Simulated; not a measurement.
# Ge₂H₄F₃: geometry relaxation (part 1 of 2)

- system: Ge₂H₄F₃, multiplicity 2
- method: UKS PBE/def2-SVP

The input holds or restrains some coordinates. It belongs to a series of runs on one base structure; here: pulled along the bonds that form and break, towards end B. Figures and captions count atoms from 1; the log counts them from 0 in places.

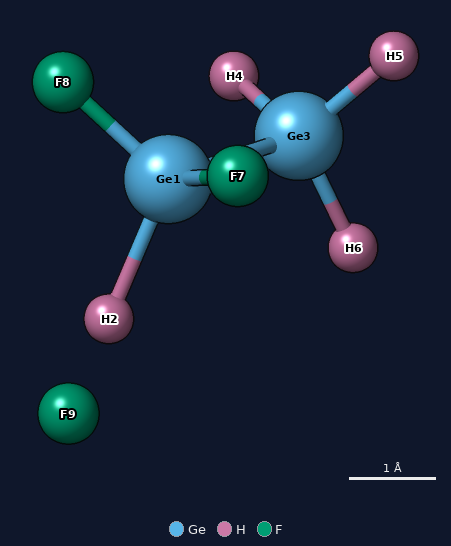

The starting structure (ball-and-stick view, seen at a tilt; atoms are numbered from 1 in the order of the input). Sticks mark near contacts. Bond lengths as drawn: F–Ge 1.68 Å, Ge–Ge 2.40 Å and Ge–H 1.55 to 1.80 Å.

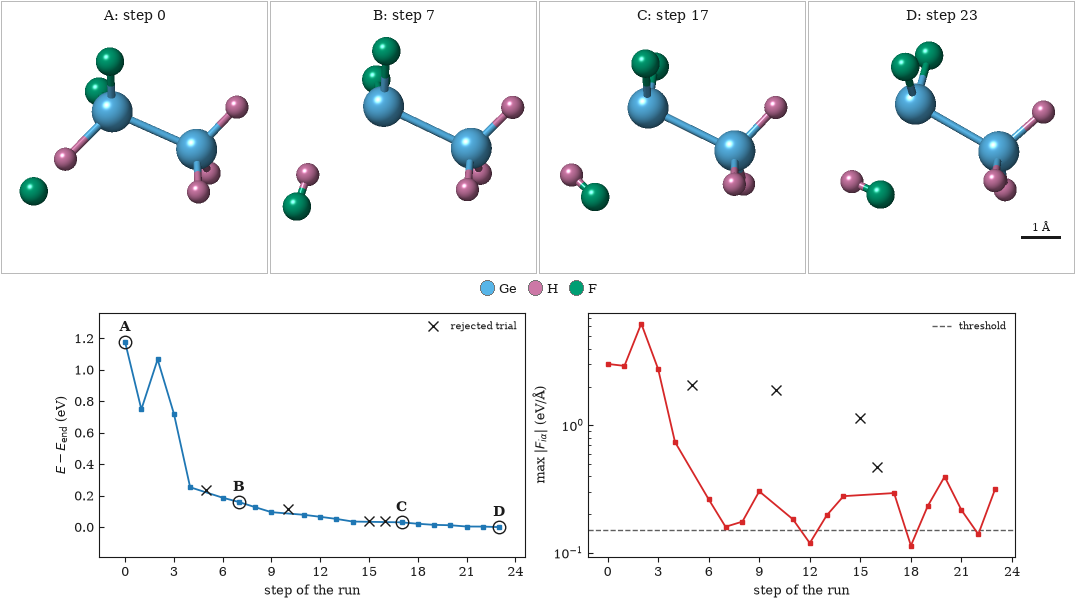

Frames of the restrained relaxation (ball-and-stick view, seen at a tilt) above the curves, on which the letters mark them (the first geometry is step 0 here and step 1 in the log).

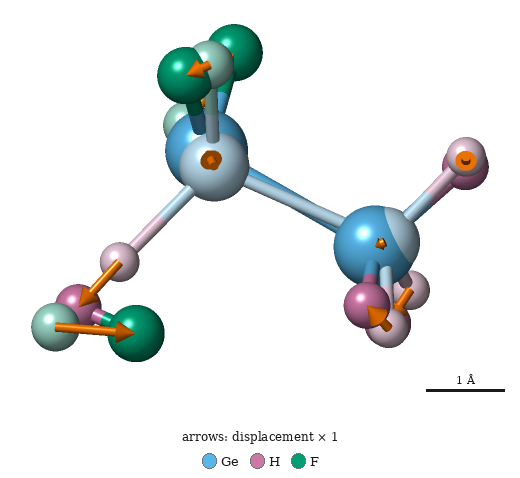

Start (faint) and end (solid) with the displacements as orange arrows, at true length (ball-and-stick view, seen at a tilt). The two geometries are laid on each other by the best rigid fit. F8 moves most after the best rigid fit: 1.11 Å. Largest moves by element: F 1.11 Å, H 0.79 Å, Ge 0.41 Å. Among the contacts that change: Ge1–H2 1.800 → 2.752 Å, H2–F9 1.220 → 0.931 Å, Ge1–Ge3 2.400 → 2.518 Å, Ge1–F8 1.679 → 1.775 Å. New bonds form: H2–F9 (1.22 → 0.93 Å). Among the angles that change: F7–Ge1–F8 109.5° → 101.6°, Ge3–Ge1–F7 109.5° → 106.1°, Ge1–Ge3–H4 109.5° → 107.1°. Over 23 geometry steps the energy falls by 1.176 eV. Largest force component: 3 eV/Å at the start, 0.32 eV/Å at the end. The line search rejected the trial steps at points 5, 10, 15, 16 (counted from 0) and went back. (Atoms are counted from 1 in the order of the input.)

These pictures come from the run below.

Input file
```yaml
crystal:
  periodic: [false, false, false]
  atoms:
    - { symbol: Ge, position_ang: [0.0, 0.0, 0.0] }
    - { symbol: H, position_ang: [0.0, 0.0, 1.8] }
    - { symbol: Ge, position_ang: [2.2632, 0.0, -0.7992] }
    - { symbol: H, position_ang: [2.7487, -1.4611, -0.9782] }
    - { symbol: H, position_ang: [2.3309, 0.7367, -2.1612] }
    - { symbol: H, position_ang: [3.1736, 0.7244, 0.225] }
    - { symbol: F, position_ang: [-0.7913, 1.3709, -0.5594] }
    - { symbol: F, position_ang: [-0.7913, -1.3709, -0.5594] }
    - { symbol: F, position_ang: [0.0, 0.0, 3.02] }
magnetization:
  spin_polarized: true
  initial_magnetization: 1
basis:
  gaussian: { orbitals: def2-SVP }
hamiltonian:
  xc: pbe
relax:
  f_tol: 0.15
  max_steps: 25
  restrain:
    - { distance: [1, 8], at: 0.92, k: 30.0 }
    - { distance: [0, 1], at: 2.75, k: 30.0 }
```

Launched with:
```bash
dft run input.yaml --threads 4 --pin off --max-ram 5120MiB --backend cpu --events-out ev --progress --plain --runs-dir out
```

The program's output
```
The last accepted step is kept in [file] (removed where the run ends without a failure and the disk answers)
Engine: dft, aarch64-unknown-linux-gnu
Functional definition: PBE
  parameter kappa = 0.804
  parameter beta = 0.06672455060314922
  exchange = pbe_x(kappa = kappa, mu = beta*pi^2/3)
  correlation = pbe_c(beta = beta)
1378 factors; their error is unknown
mean field evaluation 1: about -121200.7113 eV, gradient 4.4e1 eV
mean field evaluation 2: about -121077.3180 eV, gradient 1.8e2 eV
mean field evaluation 4: about -121204.8567 eV, gradient 2.2e1 eV
mean field evaluation 8: about -121206.5745 eV, gradient 1.9e-1 eV
mean field evaluation 16: about -121206.4777 eV, gradient 1.9e-3 eV
mean field -121206.47766270 eV, -4454.2558974027 hartree, gradient 2.4e-5 eV, S^2 0.751749; 2 other end points of the search recorded, 0 dependent functions left out
the calculation of the forces begins
reference -121206.47769831 eV, -4454.2558987114 hartree; 48, 47 occupied and 78, 79 virtual orbitals, 1378 factors
relax step   1: F+E_penalty+E_count = -121206.47766270 eV  Δ(F+E_penalty+E_count) = +0.000e0 eV  max|allowed force component| = 3.029e0 eV/Å  E_restraint = 14.88750000 eV  max|allowed force component, restraints' pulls added| = 4.053e1 eV/Å  Δτ_max = 0.0000 Å  (58 SCF iters, accepted)
  distance H 1 - F 8 = 1.2200 Å
  distance Ge 0 - H 1 = 1.8000 Å
these checks for a lower state are left out or cut short: starts, cluster_reference, orbital_swaps, neighbouring_geometries, increment
1378 factors; their error is unknown
mean field evaluation 32: about -121206.9994 eV, gradient 2.4e-2 eV
mean field -121206.90509404 eV, -4454.2716052149 hartree, gradient 6.8e-5 eV, S^2 0.751135; 0 other end points of the search recorded, 0 dependent functions left out
[... from here on the field's lines of each further geometry are left out, up to the last ...]
relax step   2: F+E_penalty+E_count = -121206.90509404 eV  Δ(F+E_penalty+E_count) = -4.274e-1 eV  max|allowed force component| = 2.923e0 eV/Å  E_restraint = 5.63449976 eV  max|allowed force component, restraints' pulls added| = 2.344e1 eV/Å  Δτ_max = 0.1927 Å  (34 SCF iters, accepted)
relax step   3: F+E_penalty+E_count = -121206.58777042 eV  Δ(F+E_penalty+E_count) = +3.173e-1 eV  max|allowed force component| = 6.275e0 eV/Å  E_restraint = 1.04133232 eV  max|allowed force component, restraints' pulls added| = 8.207e0 eV/Å  Δτ_max = 0.1993 Å  (34 SCF iters, accepted)
relax step   4: F+E_penalty+E_count = -121206.93224568 eV  Δ(F+E_penalty+E_count) = -3.445e-1 eV  max|allowed force component| = 2.763e0 eV/Å  E_restraint = 0.10489133 eV  max|allowed force component, restraints' pulls added| = 3.181e0 eV/Å  Δτ_max = 0.1943 Å  (34 SCF iters, accepted)
relax step   5: F+E_penalty+E_count = -121207.40024899 eV  Δ(F+E_penalty+E_count) = -4.680e-1 eV  max|allowed force component| = 7.391e-1 eV/Å  E_restraint = 0.02136807 eV  max|allowed force component, restraints' pulls added| = 6.585e-1 eV/Å  Δτ_max = 0.1947 Å  (34 SCF iters, accepted)
relax step   6: F+E_penalty+E_count = -121207.41748738 eV  Δ(F+E_penalty+E_count) = -1.724e-2 eV  max|allowed force component| = 2.079e0 eV/Å  E_restraint = 0.06854279 eV  max|allowed force component, restraints' pulls added| = 3.905e0 eV/Å  Δτ_max = 0.1905 Å  (35 SCF iters, rejected (line search))
relax step   7: F+E_penalty+E_count = -121207.46673687 eV  Δ(F+E_penalty+E_count) = -6.649e-2 eV  max|allowed force component| = 2.623e-1 eV/Å  E_restraint = 0.00449957 eV  max|allowed force component, restraints' pulls added| = 5.343e-1 eV/Å  Δτ_max = 0.0926 Å  (35 SCF iters, accepted)
relax step   8: F+E_penalty+E_count = -121207.49406073 eV  Δ(F+E_penalty+E_count) = -2.732e-2 eV  max|allowed force component| = 1.597e-1 eV/Å  E_restraint = 0.00321478 eV  max|allowed force component, restraints' pulls added| = 3.547e-1 eV/Å  Δτ_max = 0.1000 Å  (32 SCF iters, accepted)
relax step   9: F+E_penalty+E_count = -121207.52693533 eV  Δ(F+E_penalty+E_count) = -3.287e-2 eV  max|allowed force component| = 1.753e-1 eV/Å  E_restraint = 0.00515722 eV  max|allowed force component, restraints' pulls added| = 6.048e-1 eV/Å  Δτ_max = 0.1500 Å  (34 SCF iters, accepted)
relax step  10: F+E_penalty+E_count = -121207.55870020 eV  Δ(F+E_penalty+E_count) = -3.176e-2 eV  max|allowed force component| = 3.032e-1 eV/Å  E_restraint = 0.00196696 eV  max|allowed force component, restraints' pulls added| = 1.308e-1 eV/Å  Δτ_max = 0.1518 Å  (34 SCF iters, accepted)
relax step  11: F+E_penalty+E_count = -121207.53548096 eV  Δ(F+E_penalty+E_count) = +2.322e-2 eV  max|allowed force component| = 1.876e0 eV/Å  E_restraint = 0.05906404 eV  max|allowed force component, restraints' pulls added| = 3.637e0 eV/Å  Δτ_max = 0.1950 Å  (35 SCF iters, rejected (line search))
relax step  12: F+E_penalty+E_count = -121207.57529684 eV  Δ(F+E_penalty+E_count) = -1.660e-2 eV  max|allowed force component| = 1.828e-1 eV/Å  E_restraint = 0.00614740 eV  max|allowed force component, restraints' pulls added| = 6.221e-1 eV/Å  Δτ_max = 0.0950 Å  (31 SCF iters, accepted)
relax step  13: F+E_penalty+E_count = -121207.58818608 eV  Δ(F+E_penalty+E_count) = -1.289e-2 eV  max|allowed force component| = 1.189e-1 eV/Å  E_restraint = 0.00353154 eV  max|allowed force component, restraints' pulls added| = 2.958e-1 eV/Å  Δτ_max = 0.1000 Å  (33 SCF iters, accepted)
relax step  14: F+E_penalty+E_count = -121207.60156012 eV  Δ(F+E_penalty+E_count) = -1.337e-2 eV  max|allowed force component| = 1.960e-1 eV/Å  E_restraint = 0.00292810 eV  max|allowed force component, restraints' pulls added| = 2.098e-1 eV/Å  Δτ_max = 0.1500 Å  (33 SCF iters, accepted)
relax step  15: F+E_penalty+E_count = -121207.61826998 eV  Δ(F+E_penalty+E_count) = -1.671e-2 eV  max|allowed force component| = 2.777e-1 eV/Å  E_restraint = 0.00228585 eV  max|allowed force component, restraints' pulls added| = 1.017e-1 eV/Å  Δτ_max = 0.1999 Å  (34 SCF iters, accepted)
relax step  16: F+E_penalty+E_count = -121207.61246692 eV  Δ(F+E_penalty+E_count) = +5.803e-3 eV  max|allowed force component| = 1.138e0 eV/Å  E_restraint = 0.03070020 eV  max|allowed force component, restraints' pulls added| = 2.337e0 eV/Å  Δτ_max = 0.1954 Å  (34 SCF iters, rejected (line search))
relax step  17: F+E_penalty+E_count = -121207.61568762 eV  Δ(F+E_penalty+E_count) = +2.582e-3 eV  max|allowed force component| = 4.705e-1 eV/Å  E_restraint = 0.00131174 eV  max|allowed force component, restraints' pulls added| = 2.004e-1 eV/Å  Δτ_max = 0.0932 Å  (35 SCF iters, rejected (line search))
relax step  18: F+E_penalty+E_count = -121207.62325636 eV  Δ(F+E_penalty+E_count) = -4.986e-3 eV  max|allowed force component| = 2.937e-1 eV/Å  E_restraint = 0.00222707 eV  max|allowed force component, restraints' pulls added| = 6.646e-2 eV/Å  Δτ_max = 0.0454 Å  (28 SCF iters, accepted)
relax step  19: F+E_penalty+E_count = -121207.63229032 eV  Δ(F+E_penalty+E_count) = -9.034e-3 eV  max|allowed force component| = 1.136e-1 eV/Å  E_restraint = 0.00444185 eV  max|allowed force component, restraints' pulls added| = 4.531e-1 eV/Å  Δτ_max = 0.0986 Å  (32 SCF iters, accepted)
relax step  20: F+E_penalty+E_count = -121207.63924057 eV  Δ(F+E_penalty+E_count) = -6.950e-3 eV  max|allowed force component| = 2.325e-1 eV/Å  E_restraint = 0.00264892 eV  max|allowed force component, restraints' pulls added| = 1.510e-1 eV/Å  Δτ_max = 0.0966 Å  (32 SCF iters, accepted)
relax step  21: F+E_penalty+E_count = -121207.64168063 eV  Δ(F+E_penalty+E_count) = -2.440e-3 eV  max|allowed force component| = 3.952e-1 eV/Å  E_restraint = 0.00143574 eV  max|allowed force component, restraints' pulls added| = 2.647e-1 eV/Å  Δτ_max = 0.0895 Å  (32 SCF iters, accepted)
relax step  22: F+E_penalty+E_count = -121207.64979791 eV  Δ(F+E_penalty+E_count) = -8.117e-3 eV  max|allowed force component| = 2.159e-1 eV/Å  E_restraint = 0.00922948 eV  max|allowed force component, restraints' pulls added| = 5.732e-1 eV/Å  Δτ_max = 0.1950 Å  (33 SCF iters, accepted)
relax step  23: F+E_penalty+E_count = -121207.65022287 eV  Δ(F+E_penalty+E_count) = -4.250e-4 eV  max|allowed force component| = 1.396e-1 eV/Å  E_restraint = 0.00340951 eV  max|allowed force component, restraints' pulls added| = 2.914e-1 eV/Å  Δτ_max = 0.0864 Å  (32 SCF iters, accepted)
the calculation of the forces begins
reference -121207.65367924 eV, -4454.2991152136 hartree; 48, 47 occupied and 78, 79 virtual orbitals, 1378 factors
relax step  24: F+E_penalty+E_count = -121207.65364143 eV  Δ(F+E_penalty+E_count) = -3.419e-3 eV  max|allowed force component| = 3.165e-1 eV/Å  E_restraint = 0.00196511 eV  max|allowed force component, restraints' pulls added| = 2.723e-2 eV/Å  Δτ_max = 0.0962 Å  (30 SCF iters, accepted)
  distance H 1 - F 8 = 0.9312 Å
  distance Ge 0 - H 1 = 2.7522 Å
1378 factors; their error is unknown
mean field evaluation 192: about -121207.6536 eV, gradient 2.0e-2 eV
mean field -121207.65364143 eV, -4454.2991138241 hartree, gradient 7.7e-5 eV, S^2 0.751843; 1 other end points of the search recorded, 0 dependent functions left out
the calculation of the forces begins
reference -121207.65367924 eV, -4454.2991152136 hartree; 48, 47 occupied and 78, 79 virtual orbitals, 1378 factors
Total energy: -121207.65367924 eV, -4454.2991152136 hartree
Atom 0 at    -0.245150    -0.274607    -0.176132 Å, force    -0.022264     0.009256    -0.093321 eV/Å
Atom 1 at    -0.018288    -0.148761     2.563827 Å, force    -0.297386    -0.161246     0.104363 eV/Å
Atom 2 at     2.215942    -0.063760    -0.666159 Å, force     0.003311     0.003138    -0.007030 eV/Å
Atom 3 at     2.850564    -1.452892    -0.411212 Å, force     0.004911    -0.002442     0.013698 eV/Å
Atom 4 at     2.391787     0.347758    -2.151447 Å, force    -0.003159    -0.006413     0.007017 eV/Å
Atom 5 at     2.803221     0.998879     0.289383 Å, force    -0.004851     0.001095     0.000648 eV/Å
Atom 6 at    -0.906093     1.366792    -0.270597 Å, force     0.001808    -0.001811     0.010861 eV/Å
Atom 7 at    -0.965473    -1.031183    -1.611268 Å, force     0.001106    -0.001158     0.009711 eV/Å
Atom 8 at     0.807289     0.257774     2.421205 Å, force     0.316525     0.159580    -0.045947 eV/Å
Dipole moment:     0.270967    -0.262401     0.432966 e Å
```

Trajectory as extended XYZ (Å, eV, eV/Å), 24 frames, from step=1 to step=24
```
9
Properties=species:S:1:pos:R:3:forces:R:3 step=1 energy=-121206.47766
Ge    0.0000    0.0000    0.0000    2.0759  -0.0143   2.1647
H     0.0000    0.0000    1.8000   -0.0954  -0.0050   3.0288
Ge    2.2632    0.0000   -0.7992    1.0161  -0.0105  -0.3770
H     2.7487   -1.4611   -0.9782   -0.0958   0.0112   0.0569
H     2.3309    0.7367   -2.1612   -0.0761   0.0181  -0.0025
H     3.1736    0.7244    0.2250   -0.1204  -0.0097   0.0038
F    -0.7913    1.3709   -0.5594   -1.3552   1.9182  -0.9440
F    -0.7913   -1.3709   -0.5594   -1.3654  -1.9085  -0.9626
F     0.0000    0.0000    3.0200    0.0162   0.0006  -2.9681
9
Properties=species:S:1:pos:R:3:forces:R:3 step=2 energy=-121206.90509
Ge    0.0264   -0.0001   -0.1533    1.5836  -0.0250   2.9228
H    -0.0005   -0.0001    1.9927   -0.0484  -0.0034   2.1718
Ge    2.2789   -0.0001   -0.8063    1.2820  -0.0234  -0.7435
H     2.7482   -1.4619   -0.9777   -0.0256  -0.0387   0.0353
H     2.3305    0.7374   -2.1623    0.1382   0.0703  -0.1427
H     3.1729    0.7247    0.2256   -0.1619   0.0132   0.0495
F    -0.8113    1.3943   -0.5743   -1.3948   1.9395  -1.0565
F    -0.8114   -1.3943   -0.5746   -1.4079  -1.9327  -1.0737
F     0.0000    0.0000    3.0178    0.0347   0.0004  -2.1629
9
Properties=species:S:1:pos:R:3:forces:R:3 step=3 energy=-121206.58777
Ge    0.0473   -0.0007   -0.3022    0.6675  -0.0414   3.0832
H    -0.0129   -0.0001    2.1916   -0.1549  -0.0030  -6.2593
Ge    2.3115   -0.0005   -0.8303    1.1723  -0.0168  -0.8766
H     2.7503   -1.4658   -0.9784    0.0636  -0.1308  -0.0071
H     2.3401    0.7417   -2.1725    0.3833   0.1556  -0.3435
H     3.1681    0.7256    0.2272   -0.1962   0.0357   0.0774
F    -0.8358    1.4254   -0.5970   -1.0343   1.3213  -0.9707
F    -0.8366   -1.4256   -0.5977   -1.0555  -1.3216  -0.9785
F     0.0019    0.0000    3.0470    0.1542   0.0009   6.2751
9
Properties=species:S:1:pos:R:3:forces:R:3 step=4 energy=-121206.93225
Ge    0.0387   -0.0028   -0.3727    0.1484  -0.0261   2.7627
H    -0.0289   -0.0002    2.2967   -0.0425  -0.0020   0.0327
Ge    2.3556   -0.0005   -0.8808    0.6225   0.0087  -0.5616
H     2.7607   -1.4780   -0.9843    0.1047  -0.1164  -0.0629
H     2.3788    0.7563   -2.2100    0.4315   0.1411  -0.3780
H     3.1529    0.7270    0.2270   -0.2000   0.0053  -0.0100
F    -0.8643    1.4456   -0.6639   -0.5408   0.5658  -0.7969
F    -0.8678   -1.4475   -0.6656   -0.5654  -0.5766  -0.8078
F     0.0082    0.0001    3.2413    0.0416   0.0001  -0.1782
```

Time and hardware: the PBE/def2-SVP relaxation behind this (9 atoms in its input) took 57 s of wall time on 4 threads of Arm Neoverse V2, with a peak memory of 0.22 GiB. The host was shared, so the time is rough. The program was a development build.
